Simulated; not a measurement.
# Zr2TiB2: a trial structure relaxed, part 2 of 3

Where does this trial cell of Zr2TiB2 go when cell and atoms are let free?

DFT PBE, scalar-relativistic, plane waves, PAW. Earlier steps stand in the parts before.

## (3) A loose first relaxation

Contents of input.yaml:

```yaml
crystal:
  lattice:
    - [3.38225066, 0.0, 0.0]
    - [-1.69112533, 2.92911499, 0.0]
    - [0.0, 0.0, 5.83515128]
  atoms:
    - { symbol: Zr, position: [0.33333333, 0.66666667, 0.28999999] }
    - { symbol: Zr, position: [0.66666667, 0.33333333, 0.71000001] }
    - { symbol: Ti, position: [0.0, 0.0, 0.0] }
    - { symbol: B, position: [0.33333333, 0.66666667, 0.63999999] }
    - { symbol: B, position: [0.66666667, 0.33333333, 0.36000001] }
basis:
  ecutwfc: 420
kpoints:
  mp_grid: { grid: [6, 6, 4] }
hamiltonian:
  xc: pbe
scf:
  occupations: { method: gaussian, width: 0.1 }
  lower_state_search: "off"
output:
  forces: true
  stress: true
  eigenvalues: true
relax:
  adjacent_minimum: "off"
  f_tol: 0.04
  max_steps: 70
  cell: { stress_tol: 0.4 }
```

The run is started by

```sh
> dft run input.yaml --threads 1 --pin off --max-ram 2560MiB --backend cpu --events-out ev --progress --plain --runs-dir out
```

What it wrote:

```text
Warning: RAYON_NUM_THREADS=1 ignored (pool sized by the plan → 1); use --threads N
Engine: dft, aarch64-unknown-linux-gnu
Pseudopotentials: kind: paw
Pseudopotential: Zr, paw, valence charge 12, recommended cutoff 420 eV (normal), Zr.paw
Pseudopotential: Ti, paw, valence charge 12, recommended cutoff 420 eV (normal), Ti.paw
Pseudopotential: B, paw, valence charge 3, recommended cutoff 420 eV (normal), B.paw
Functional definition: PBE
  parameter kappa = 0.804
  parameter beta = 0.06672455060314922
  exchange = pbe_x(kappa = kappa, mu = beta*pi^2/3)
  correlation = pbe_c(beta = beta)
Crystal: 5 atoms, lattice volume = 57.809 Å³
Basis set: ecut = 420 eV, 1135 PW (Γ), exchange–correlation on 48×48×80 points (8 copies of the dense FFT grid, shifted against one another)
Bands: 26, of which v1, the nominal top of the filled ones, is band 21 counted from 1 (20 counted from 0)
Symmetry: 12 space group operations
Space group: P-3m1 (ITA 164), of the structure as read, at distance tolerance 3.9e-5 Å
k-points: 24 of 144
Non-local potential: Zr, projectors of the file, l = 0: 3, l = 1: 2, l = 2: 2, l = 3: 2
Non-local potential: Ti, projectors of the file, l = 0: 3, l = 1: 2, l = 2: 3, l = 3: 1
Non-local potential: B, projectors of the file, l = 0: 2, l = 1: 2, l = 2: 1
PAW form: soft (Blöchl's): semilocal exchange-correlation on the pseudo side does not see the compensation charge
PAW one-centre angular grid: Zr, 590 points (default); XC on 64 Gauss nodes
PAW one-centre angular grid: Ti, 590 points (default); XC on 64 Gauss nodes
PAW one-centre angular grid: B, 110 points (default); XC on 64 Gauss nodes
Initial density: superposition of atomic densities (neutral atoms: chi_scale 0, normalization atom), corrected by the library's trained network
Initial wavefunctions: pseudopotential atomic-orbital guess
Functional: x = pbe(κ = 0.804, μ = 0.2195149727645171), c = pbe(β = 0.06672455060314922)
SCF iter   1: F=—  HF=-11170.464035 eV  |F-HF|=—  |Δ(HF+E_count)|=         —  Δρ=9.26e-3  dr2=5.45e-2  ethr=1.77e-3  ⟨swp⟩=5.1  Hψ=2708  notcnv=0
preconditioner: auto → Kerker (q_TF=auto, 2.587 Å⁻¹)  [metal: Δε(μ)=0.051 eV  Ē_g=13.900 eV  σ=0.100 eV  W_gap=0.27  n_scr=22 (ndim 8)  ℏωp=26.7 eV  f_vac=0.000  D(μ)=3.76/eV (n_scr^D=36)]
SCF iter   2: F=—  HF=-11170.460357 eV  |F-HF|=—  |Δ(HF+E_count)|=   3.68e-3  Δρ=5.30e-3  dr2=2.45e-2  ethr=1.30e-4  ⟨swp⟩=1.0  Hψ=816  notcnv=0
SCF iter   3: F=—  HF=-11170.456744 eV  |F-HF|=—  |Δ(HF+E_count)|=   3.61e-3  Δρ=8.07e-4  dr2=9.63e-4  ethr=5.83e-5  ⟨swp⟩=2.0  Hψ=759  notcnv=0
SCF iter   4: F=—  HF=-11170.456519 eV  |F-HF|=—  |Δ(HF+E_count)|=   2.25e-4  Δρ=2.62e-4  dr2=5.16e-5  ethr=2.29e-6  ⟨swp⟩=2.0  Hψ=819  notcnv=0
SCF iter   5: F=—  HF=-11170.456501 eV  |F-HF|=—  |Δ(HF+E_count)|=   1.86e-5  Δρ=5.92e-5  dr2=2.40e-6  ethr=1.23e-7  ⟨swp⟩=2.0  Hψ=826  notcnv=0
SCF iter   6: F=—  HF=-11170.456501 eV  |F-HF|=—  |Δ(HF+E_count)|=   3.78e-8  Δρ=1.46e-5  dr2=1.54e-7  ethr=5.71e-9  ⟨swp⟩=2.2  Hψ=813  notcnv=0
SCF iter   7: F=-11170.456501 eV  HF=-11170.456501 eV  |F-HF|=2.68e-9  |Δ(HF+E_count)|=   9.64e-9  Δρ=3.74e-6  dr2=6.92e-9  ethr=2.38e-10  ⟨swp⟩=5.3  Hψ=2114  notcnv=0
the search or the solves at the SCF's close seem to have found levels that the self-consistency loop had missed (the run counts 1). By its estimate they hold under 1e-12 electrons; where the run keeps them, the occupations were computed again with them
SCF 1 converged in 7 iterations: F = -11170.456501 eV  dr2 = 6.92e-9
relax step   1: F+E_penalty+E_count = -11170.45650069 eV  Δ(F+E_penalty+E_count) = +0.000e0 eV  max|allowed force component| = 3.190e0 eV/Å  Δτ_max = 0.0000 Å  P = +85.118 GPa  Ω = 57.809 Å³  (7 SCF iters, dr2 threshold 1.00e-7 eV, accepted)
Crystal: 5 atoms, lattice volume = 65.780 Å³
Basis set: ecut = 420 eV, 1287 PW (Γ), exchange–correlation on 48×48×80 points (8 copies of the dense FFT grid, shifted against one another)
Initial density: handed on by an earlier stage of this run
Initial wavefunctions: those handed on with the density
SCF iter   1: F=—  HF=-11174.137731 eV  |F-HF|=—  |Δ(HF+E_count)|=         —  Δρ=3.80e-2  dr2=2.94e0  ethr=3.10e-3  ⟨swp⟩=6.3  Hψ=2599  notcnv=0
preconditioner: auto → Kerker (q_TF=auto, 2.532 Å⁻¹)  [metal: Δε(μ)=0.071 eV  Ē_g=4.341 eV  σ=0.100 eV  W_gap=0.38  n_scr=22 (ndim 8)  ℏωp=19.4 eV  f_vac=0.000  D(μ)=2.63/eV (n_scr^D=22)]
SCF iter   2: F=—  HF=-11173.952698 eV  |F-HF|=—  |Δ(HF+E_count)|=   1.85e-1  Δρ=2.01e-2  dr2=8.87e-1  ethr=3.10e-3  ⟨swp⟩=1.7  Hψ=847  notcnv=0  defer=1
SCF iter   3: F=—  HF=-11173.873650 eV  |F-HF|=—  |Δ(HF+E_count)|=   7.90e-2  Δρ=2.66e-3  dr2=4.50e-3  ethr=2.11e-3  ⟨swp⟩=2.0  Hψ=728  notcnv=0  defer=3
SCF iter   4: F=—  HF=-11173.872752 eV  |F-HF|=—  |Δ(HF+E_count)|=   8.99e-4  Δρ=5.07e-4  dr2=2.23e-4  ethr=1.07e-5  ⟨swp⟩=2.0  Hψ=989  notcnv=0  defer=6
SCF iter   5: F=—  HF=-11173.872781 eV  |F-HF|=—  |Δ(HF+E_count)|=   2.99e-5  Δρ=1.54e-4  dr2=1.92e-5  ethr=5.31e-7  ⟨swp⟩=2.0  Hψ=821  notcnv=0  defer=6
SCF iter   6: F=—  HF=-11173.872783 eV  |F-HF|=—  |Δ(HF+E_count)|=   1.55e-6  Δρ=4.41e-5  dr2=1.92e-6  ethr=4.58e-8  ⟨swp⟩=2.3  Hψ=883  notcnv=0  defer=6
SCF iter   7: F=-11173.872783 eV  HF=-11173.872783 eV  |F-HF|=1.04e-7  |Δ(HF+E_count)|=   1.61e-7  Δρ=1.25e-5  dr2=2.35e-7  ethr=1.19e-9  ⟨swp⟩=6.2  Hψ=2707  notcnv=0
SCF 2 converged in 7 iterations: F = -11173.872783 eV  dr2 = 2.35e-7
relax step   2: F+E_penalty+E_count = -11173.87278305 eV  Δ(F+E_penalty+E_count) = -3.416e0 eV  max|allowed force component| = 1.346e0 eV/Å  Δτ_max = 0.0288 Å  P = +44.937 GPa  Ω = 65.780 Å³  energy of the carried Pulay correction = -6.759e-3 eV  (7 SCF iters, dr2 threshold 5.00e-7 eV, accepted)
Crystal: 5 atoms, lattice volume = 73.260 Å³
Basis set: ecut = 420 eV, 1401 PW (Γ), exchange–correlation on 48×48×80 points (8 copies of the dense FFT grid, shifted against one another)
iter 1 solved again at ethr=1.04e-3 eV; its pass at ethr=3.10e-3 eV (dr2=4.35e-1 eV) is discarded
SCF iter   1: F=—  HF=-11175.750054 eV  |F-HF|=—  |Δ(HF+E_count)|=         —  Δρ=1.59e-2  dr2=4.39e-1  ethr=1.04e-3  ⟨swp⟩=1.0  Hψ=3418  notcnv=0
preconditioner: auto → Kerker (q_TF=auto, 2.487 Å⁻¹)  [metal: Δε(μ)=0.008 eV  Ē_g=4.164 eV  σ=0.100 eV  W_gap=0.05  n_scr=22 (ndim 8)  ℏωp=18.4 eV  f_vac=0.000  D(μ)=4.92/eV (n_scr^D=42)]
SCF iter   2: F=—  HF=-11175.719816 eV  |F-HF|=—  |Δ(HF+E_count)|=   3.02e-2  Δρ=8.19e-3  dr2=1.18e-1  ethr=1.04e-3  ⟨swp⟩=1.1  Hψ=626  notcnv=0
SCF iter   3: F=—  HF=-11175.708666 eV  |F-HF|=—  |Δ(HF+E_count)|=   1.11e-2  Δρ=1.38e-3  dr2=1.76e-3  ethr=2.80e-4  ⟨swp⟩=1.8  Hψ=649  notcnv=0
SCF iter   4: F=—  HF=-11175.708541 eV  |F-HF|=—  |Δ(HF+E_count)|=   1.24e-4  Δρ=3.61e-4  dr2=2.41e-4  ethr=4.18e-6  ⟨swp⟩=2.0  Hψ=798  notcnv=0
SCF iter   5: F=—  HF=-11175.708543 eV  |F-HF|=—  |Δ(HF+E_count)|=   1.71e-6  Δρ=1.25e-4  dr2=2.34e-5  ethr=5.75e-7  ⟨swp⟩=2.1  Hψ=756  notcnv=0
SCF iter   6: F=—  HF=-11175.708544 eV  |F-HF|=—  |Δ(HF+E_count)|=   1.39e-6  Δρ=2.98e-5  dr2=1.24e-6  ethr=5.58e-8  ⟨swp⟩=2.0  Hψ=815  notcnv=0
SCF iter   7: F=-11175.708544 eV  HF=-11175.708544 eV  |F-HF|=9.79e-8  |Δ(HF+E_count)|=   8.89e-9  Δρ=1.20e-5  dr2=1.34e-7  ethr=1.19e-9  ⟨swp⟩=5.8  Hψ=2822  notcnv=0
SCF 3 converged in 7 iterations: F = -11175.708544 eV  dr2 = 1.34e-7
relax step   3: F+E_penalty+E_count = -11175.70854428 eV  Δ(F+E_penalty+E_count) = -1.836e0 eV  max|allowed force component| = 1.370e0 eV/Å  Δτ_max = 0.0678 Å  P = +21.561 GPa  Ω = 73.260 Å³  energy of the carried Pulay correction = -1.236e-2 eV  (7 SCF iters, dr2 threshold 5.00e-7 eV, accepted)
[... from here on, the SCF cycles and remarks between the steps are left out ...]
relax step   4: F+E_penalty+E_count = -11177.04754922 eV  Δ(F+E_penalty+E_count) = -1.339e0 eV  max|allowed force component| = 1.772e0 eV/Å  Δτ_max = 0.1493 Å  P = +7.690 GPa  Ω = 79.189 Å³  energy of the carried Pulay correction = -1.637e-2 eV  (7 SCF iters, dr2 threshold 5.00e-7 eV, accepted)
relax step   5: F+E_penalty+E_count = -11178.29356487 eV  Δ(F+E_penalty+E_count) = -1.246e0 eV  max|allowed force component| = 2.280e0 eV/Å  Δτ_max = 0.1955 Å  P = -1.610 GPa  Ω = 82.223 Å³  energy of the carried Pulay correction = -1.830e-2 eV  (6 SCF iters, dr2 threshold 5.00e-7 eV, accepted)
relax step   6: F+E_penalty+E_count = -11179.25860638 eV  Δ(F+E_penalty+E_count) = -9.650e-1 eV  max|allowed force component| = 1.830e0 eV/Å  Δτ_max = 0.1956 Å  P = -7.128 GPa  Ω = 82.120 Å³  energy of the carried Pulay correction = -1.823e-2 eV  (6 SCF iters, dr2 threshold 5.00e-7 eV, accepted)
relax step   7: F+E_penalty+E_count = -11179.89835021 eV  Δ(F+E_penalty+E_count) = -6.397e-1 eV  max|allowed force component| = 8.436e-1 eV/Å  Δτ_max = 0.1867 Å  P = -7.492 GPa  Ω = 79.201 Å³  energy of the carried Pulay correction = -1.638e-2 eV  (6 SCF iters, dr2 threshold 5.00e-7 eV, accepted)
relax step   8: F+E_penalty+E_count = -11180.12038331 eV  Δ(F+E_penalty+E_count) = -2.220e-1 eV  max|allowed force component| = 4.309e-2 eV/Å  Δτ_max = 0.1282 Å  P = +4.058 GPa  Ω = 72.588 Å³  energy of the carried Pulay correction = -1.188e-2 eV  (7 SCF iters, dr2 threshold 5.00e-7 eV, accepted)
relax step   9: F+E_penalty+E_count = -11180.14146751 eV  Δ(F+E_penalty+E_count) = -2.108e-2 eV  max|allowed force component| = 8.679e-2 eV/Å  Δτ_max = 0.0050 Å  P = -0.138 GPa  Ω = 74.372 Å³  energy of the carried Pulay correction = -1.314e-2 eV  (6 SCF iters, dr2 threshold 5.00e-7 eV, accepted)
relax step  10: F+E_penalty+E_count = -11180.14232090 eV  Δ(F+E_penalty+E_count) = -8.534e-4 eV  max|allowed force component| = 2.211e-2 eV/Å  Δτ_max = 0.0111 Å  P = -0.036 GPa  Ω = 74.391 Å³  energy of the carried Pulay correction = -1.315e-2 eV  (6 SCF iters, dr2 threshold 4.71e-7 eV, accepted)
relax step  11: F+E_penalty+E_count = -11180.26137985 eV  Δ(F+E_penalty+E_count) = -1.191e-1 eV  max|allowed force component| = 2.934e-2 eV/Å  Δτ_max = 0.0000 Å  P = +1.797 GPa  Ω = 74.391 Å³  stress off target by 2.62e0 GPa  SCF on the basis re-selected at this cell (its energy is not comparable with the rows above)  (6 SCF iters)
relax step  12: F+E_penalty+E_count = -11180.27651322 eV  Δ(F+E_penalty+E_count) = -1.513e-2 eV  max|allowed force component| = 8.820e-2 eV/Å  Δτ_max = 0.0136 Å  P = +0.450 GPa  Ω = 75.064 Å³  energy of the carried Pulay correction = -3.392e-4 eV  (6 SCF iters, dr2 threshold 5.00e-7 eV, accepted)
relax step  13: F+E_penalty+E_count = -11180.28066237 eV  Δ(F+E_penalty+E_count) = -4.149e-3 eV  max|allowed force component| = 2.149e-2 eV/Å  Δτ_max = 0.0263 Å  P = -0.130 GPa  Ω = 75.491 Å³  energy of the carried Pulay correction = -5.662e-4 eV  (6 SCF iters, dr2 threshold 5.00e-7 eV, accepted)
iter 1 solved again at ethr=2.27e-8 eV; its pass at ethr=3.10e-3 eV (dr2=9.52e-6 eV) is discarded
SCF iter   1: F=—  HF=-11180.281361 eV  |F-HF|=—  |Δ(HF+E_count)|=         —  Δρ=1.12e-4  dr2=4.69e-7  ethr=2.27e-8  ⟨swp⟩=3.5  Hψ=4421  notcnv=0
preconditioner: auto → Kerker (q_TF=auto, 2.474 Å⁻¹)  [metal: Δε(μ)=0.068 eV  Ē_g=4.392 eV  σ=0.100 eV  W_gap=0.35  n_scr=22 (ndim 8)  ℏωp=18.1 eV  f_vac=0.000  D(μ)=2.98/eV (n_scr^D=22)]
SCF iter   2: F=—  HF=-11180.281368 eV  |F-HF|=—  |Δ(HF+E_count)|=   7.34e-6  Δρ=5.78e-5  dr2=1.44e-7  ethr=1.12e-9  ⟨swp⟩=2.2  Hψ=989  notcnv=0
SCF iter   3: F=—  HF=-11180.281375 eV  |F-HF|=—  |Δ(HF+E_count)|=   7.24e-6  Δρ=2.60e-6  dr2=7.78e-9  ethr=3.43e-10  ⟨swp⟩=2.0  Hψ=817  notcnv=0
iter 4 did not close the SCF: its close was put off for the readings that it lacked (scf_convergence_deferred on its scf_iter line)
SCF iter   4: F=-11180.281375 eV  HF=-11180.281375 eV  |F-HF|=5.53e-10  |Δ(HF+E_count)|=  4.73e-10  Δρ=1.12e-6  dr2=1.34e-9  ethr=1.85e-11  ⟨swp⟩=2.0  Hψ=735  notcnv=0
iter 5 did not close the SCF: its close was put off for the readings that it lacked (scf_convergence_deferred on its scf_iter line)
SCF iter   5: F=-11180.281375 eV  HF=-11180.281375 eV  |F-HF|=2.18e-11  |Δ(HF+E_count)|=  8.51e-10  Δρ=2.42e-7  dr2=5.43e-11  ethr=3.19e-12  ⟨swp⟩=2.0  Hψ=764  notcnv=0
SCF iter   6: F=-11180.281375 eV  HF=-11180.281375 eV  |F-HF|=1.82e-12  |Δ(HF+E_count)|=  5.46e-12  Δρ=5.03e-8  dr2=3.51e-12  ethr=1.00e-12  ⟨swp⟩=2.0  Hψ=1645  notcnv=0
SCF 14 converged in 6 iterations: F = -11180.281375 eV  dr2 = 3.51e-12
relax step  14: F+E_penalty+E_count = -11180.28137548 eV  Δ(F+E_penalty+E_count) = -7.131e-4 eV  max|allowed force component| = 2.143e-2 eV/Å  Δτ_max = 0.0000 Å  P = -0.130 GPa  Ω = 75.491 Å³  stress off target by 2.93e-1 GPa  SCF on the basis re-selected at this cell (its energy is not comparable with the rows above)  (6 SCF iters)
basis re-selected at this cell: Δ(F+E_penalty+E_count) = -7.131e-4 eV, ΔP = +0.000 GPa vs the last step (what re-selecting the basis moved, of the pressure what is left beyond the Pulay correction that the steps carried, after the strain that the cell walked since its last selection, with what the two solves' SCF thresholds leave and, on support functions, any second-order correction that the steps lacked; it is no measure of the basis error at this ecutwfc). This SCF's stress stands 2.93e-1 GPa from its target on what of the cell is left free (relax.cell.stress_tol is 4.00e-1 GPa) and its largest allowed force component is 2.14e-2 eV/Å (relax.f_tol is 4.00e-2 eV/Å): within both
SCF converged after 6 iterations
Free energy (F): -11180.281375 eV
Harris-Foulkes:  -11180.281375 eV  (|F-HF|=1.82e-12)
Internal energy: -11180.266463 eV  (E = F + TS)
E sigma→0 (E₀):  -11180.273919 eV
Entropy (-TS):   -0.014913 eV (-2.983 meV/atom)
Fermi energy:    13.316936 eV
--- Per-component energies (eV) ---
  E_band       = -317.466809
  E_kinetic    = 1034.262729
  E_local      = -2234.398167  (includes V_loc(G=0)·N_el)
  E_nonlocal   = 191.655172
  E_hartree    = 804.615325
  E_xc         = -485.736428
  E_vxc        = -581.119078  (∫ρ·V_xc dr)
  E_paw        = -7112.875053  (= ΣΔE_a)
  E_vpaw       = -337.098238  (= ΣTr[D̂ρ^β])
  E_aug_tail   = 0.000166  (compensation charges beyond the density's cutoff)
  E_ewald      = -3377.790207
  E_smearing   = -0.014913  (= −TS)
  E_closure    = 0.000000  (closes the sum)
  Σ components = -11180.281375   (vs F -11180.281375, Δ=0.00e0)
--- Forces (eV/Å), atoms counted from 1 ---
  atom   1  Zr     0.00000000     0.00000000     0.00494957
  atom   2  Zr     0.00000000    -0.00000000    -0.00494957
  atom   3  Ti     0.00000000     0.00000000     0.00000000
  atom   4  B      0.00000000     0.00000000    -0.02142909
  atom   5  B     -0.00000000    -0.00000000     0.02142909
  max |Σ_I F_I| component: 9.25e-18 eV/Å
--- Stress (GPa, compression-positive) ---
       -0.049110       0.000000      -0.000000
        0.000000      -0.049110       0.000000
       -0.000000       0.000000      -0.292586
  P = ⅓ Tr σ = -0.1303 GPa (-1.303 kbar)
--- Band table (eV; the first three rows and the last of 24) ---
  k-point 0: bands = ["-43.4364", "-35.0638", "-34.9645", "-19.7659", "-19.7128", "-19.7128", "-13.3620", "-13.2268", "-13.2268", "-12.9927", "-12.9927", "-12.9340", "4.6240", "7.0814", "10.3747", "10.3747", "10.3835", "11.3514", "11.3514", "11.8625", "11.8625", "14.8462", "15.5469", "15.8550", "15.8550", "16.3006"]
  k-point 1: bands = ["-43.4364", "-35.0618", "-34.9666", "-19.7658", "-19.7128", "-19.7128", "-13.3227", "-13.2119", "-13.2119", "-13.0081", "-13.0081", "-12.9796", "5.0055", "7.0318", "9.9432", "10.0094", "10.0094", "11.3960", "11.3960", "12.4140", "12.4140", "13.5910", "14.9180", "15.1332", "15.1332", "16.6237"]
  k-point 2: bands = ["-43.4363", "-35.0597", "-34.9687", "-19.7658", "-19.7127", "-19.7127", "-13.2688", "-13.1943", "-13.1943", "-13.0397", "-13.0262", "-13.0262", "5.6264", "6.6832", "9.6401", "9.7653", "9.7653", "11.4489", "11.4489", "12.5887", "12.7659", "12.7659", "14.9874", "15.3171", "15.3171", "15.9268"]
  k-point 23: bands = ["-43.4346", "-35.0109", "-35.0109", "-19.7747", "-19.7283", "-19.7283", "-13.3627", "-13.3627", "-13.2852", "-13.0274", "-12.9363", "-12.9363", "7.3338", "7.3338", "9.9723", "9.9723", "10.1297", "11.8392", "11.8598", "11.8598", "13.5894", "13.5894", "13.5900", "13.9356", "14.7227", "15.6708"]
--- Relaxed structure (12 steps of the walk, 12 accepted, 2 SCFs on fresh bases) ---
  F+E_penalty+E_count = -11180.28137548 eV   max|allowed force component| = 2.143e-2 eV/Å   (the final SCF, on the basis selected at the relaxed cell)
  cell:  # Å, volume = 75.4909 Å³
    - [4.120196825218066, 1.5723586289422356e-33, 4.2565619154979816e-17]
    - [-2.060098412609033, 3.5681951192308383, -2.1282809577489905e-17]
    - [7.343536958484827e-17, -2.131388350863928e-33, 5.134856293068477]
  atoms:
    - { symbol: Zr, position: [0.3333333333333333, 0.6666666666666666, 0.3018171797125698] }
    - { symbol: Zr, position: [0.6666666666666665, 0.3333333333333333, 0.6981828202874303] }
    - { symbol: Ti, position: [-7.966128388640907e-34, -3.101267651345387e-34, -3.5674622152592576e-19] }
    - { symbol: B, position: [0.33333333333333337, 0.6666666666666666, 0.7986369746310511] }
    - { symbol: B, position: [0.6666666666666665, 0.3333333333333333, 0.20136302536894848] }
```

Run time: 29 s. Hardware: 1 thread of Arm Neoverse V2, shared host; peak memory 0.38 GiB.

Relaxation path:

| step | energy from step 1 (eV/cell) | largest force component (eV/Å) | pressure (GPa) | volume (Å³) |
| --- | --- | --- | --- | --- |
| 1 | 0.0000 | 3.1902 | 85.12 | 57.81 |
| 2 | -3.4163 | 1.3464 | 44.94 | 65.78 |
| 3 | -5.2520 | 1.3698 | 21.56 | 73.26 |
| 4 | -6.5910 | 1.7722 | 7.69 | 79.19 |
| 5 | -7.8371 | 2.2803 | -1.61 | 82.22 |
| 6 | -8.8021 | 1.8301 | -7.13 | 82.12 |
| 7 | -9.4418 | 0.8436 | -7.49 | 79.20 |
| 8 | -9.6639 | 0.0431 | 4.06 | 72.59 |
| 9 | -9.6850 | 0.0868 | -0.14 | 74.37 |
| 10 | -9.6858 | 0.0221 | -0.04 | 74.39 |
| 11 | -9.8049 | 0.0293 | 1.80 | 74.39 |
| 12 | -9.8200 | 0.0882 | 0.45 | 75.06 |
| 13 | -9.8242 | 0.0215 | -0.13 | 75.49 |
| 14 | -9.8249 | 0.0214 | -0.13 | 75.49 |

Step 1 is the start. Steps 11, 14 each repeat the geometry before them on a plane-wave basis chosen anew, so the energy can jump there without any move.

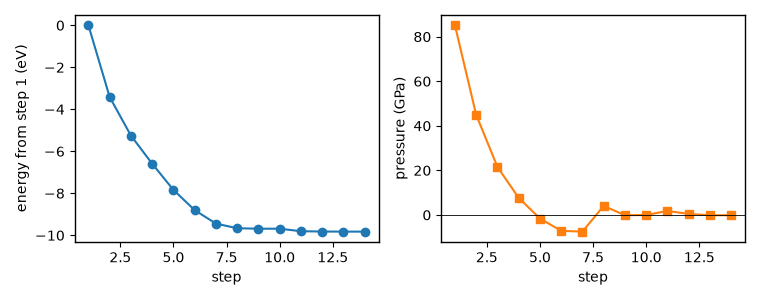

Energy and pressure along the relaxation.

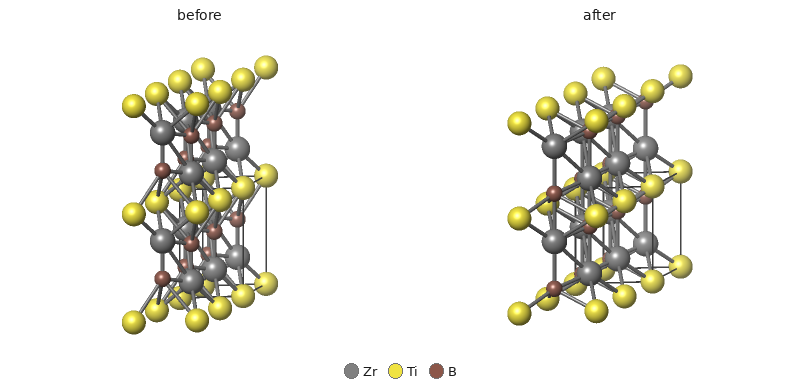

Before and after, at one scale.

|  | before | after | change |
| --- | --- | --- | --- |
| a (Å) | 3.382 | 4.120 | +21.8 % |
| b (Å) | 3.382 | 4.120 | +21.8 % |
| c (Å) | 5.835 | 5.135 | -12.0 % |
| volume (Å³/atom) | 11.56 | 15.10 | +30.6 % |
| shortest distance (Å) | 1.995 | 2.434 | +22.0 % |
| space group (0.01 Å) | P-3m1 | P-3m1 | same |

The run keeps the 12 symmetry operations of the start, so it could not have lowered the symmetry.

## (4) Spin check on a coarse mesh

Contents of input.yaml:

```yaml
crystal:
  lattice:
    - [4.1201968252, 0.0, 0.0]
    - [-2.0600984126, 3.5681951192, 0.0]
    - [0.0, 0.0, 5.1348562931]
  atoms:
    - { symbol: Zr, position: [0.3333333333, 0.6666666667, 0.3018171797], spin: 1.0 }
    - { symbol: Zr, position: [0.6666666667, 0.3333333333, 0.6981828203], spin: 1.0 }
    - { symbol: Ti, position: [0.0, 0.0, 0.0], spin: 1.0 }
    - { symbol: B, position: [0.3333333333, 0.6666666667, 0.7986369746] }
    - { symbol: B, position: [0.6666666667, 0.3333333333, 0.2013630254] }
basis:
  ecutwfc: 420
kpoints:
  mp_grid: { grid: [6, 6, 4] }
hamiltonian:
  xc: pbe
scf:
  occupations: { method: gaussian, width: 0.1 }
  lower_state_search: "off"
output:
  forces: true
  stress: true
  eigenvalues: true
  populations: true
magnetization:
  spin_polarized: true
```

The run is started by

```sh
> dft run input.yaml --threads 1 --pin off --max-ram 2560MiB --backend cpu --events-out ev --progress --plain --runs-dir out
```

What it wrote (excerpt; [...] marks lines left out):

```text
[...]
SCF converged after 17 iterations
Magnetization: 0.0000 μB (21.0000 up, 21.0000 down)
Absolute magnetization: 0.0001 μB (∫|ρ↑−ρ↓|, with the PAW one-centre terms)
Spin contamination: 0.0000 ħ² per cell (⟨S²⟩ above its minimum at these occupations)
[...]
        0.000000      -0.049124      -0.000000
       -0.000000       0.000000      -0.292547
  P = ⅓ Tr σ = -0.1303 GPa (-1.303 kbar)
--- Band table (eV; the first three rows and the last of 48) ---
[...]
--- Löwdin populations: 5 sites ---
  site symbol       q [e]    m [muB]
     0     Zr     11.4875     0.0000
     1     Zr     11.4875     0.0000
     2     Ti     11.2129     0.0000
     3      B      3.8382    -0.0000
     4      B      3.8382    -0.0000
  spilling = 0.003229 (of n_electrons = 42.000000)
```

Run time: 9 s. Hardware: 1 thread of Arm Neoverse V2, shared host; peak memory 0.41 GiB.

Site by site:

| atom | Löwdin electrons |
| --- | --- |
| Zr1 | 11.49 |
| Zr2 | 11.49 |
| Ti3 | 11.21 |
| B4 | 3.84 |
| B5 | 3.84 |

The same cell is solved with trial moments on Ti and Zr. The largest site moment that stays is 0.00 μB and the cell's total 0.00 μB. The workflow keeps spin only above 0.25 μB on a site, so the next run goes without spin.

(Continued in part 3 of 3.)
